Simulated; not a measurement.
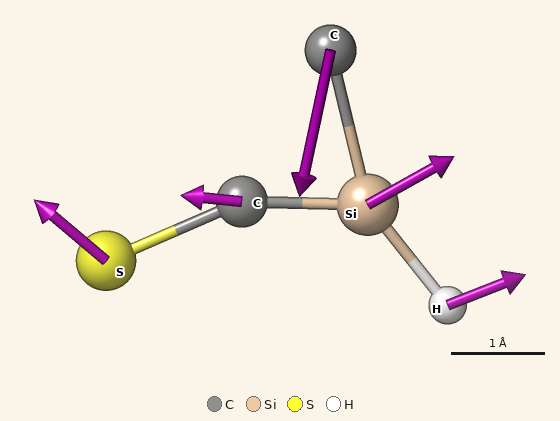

A relaxation of C₂HSSi (multiplicity 2). The starting structure is drawn; purple arrows show the displacements, at their true length. The two geometries are superimposed by the best rigid fit.

The picture is a ball-and-stick view, seen at a tilt.



All numbers below come from an electronic-structure code, UKS PBE-D4/def2-SVP. Settings: force threshold 0.03 eV/Å; at most 250 steps.

What happened in the run?

The energy falls by 7.930 eV in 18 accepted moves (20 points after the start). The largest force component goes from 27 to 0.011 eV/Å. The line search rejected the trial steps at points 13, 19 of the run, counted from 0. The atom that moves furthest after the best rigid fit is a C atom (1.67 Å). By element the largest moves are C 1.67 Å, Si 1.08 Å, S 1.04 Å, H 0.92 Å. Among the contacts that change: S–Si 2.896 → 4.580 Å, C–Si 1.362 → 3.003 Å, C–C 1.931 → 1.293 Å, H–Si 1.420 → 1.533 Å. New bonds form, among them: C–C (1.93 → 1.29 Å). Bonds break, among them: C–Si (1.36 → 3.00 Å). Among the angles between lasting bonds that change: C–Si–H 155.6° → 105.7°.

Run time: the run behind this (5 atoms in its input) took 36 s of wall time on 2 threads of Arm Neoverse V1. The command was `dft run in.yaml --threads 2 --pin off --events-out ev --progress --plain --max-ram 4352MiB`. The host was shared, so the time is rough. The program was a development build.
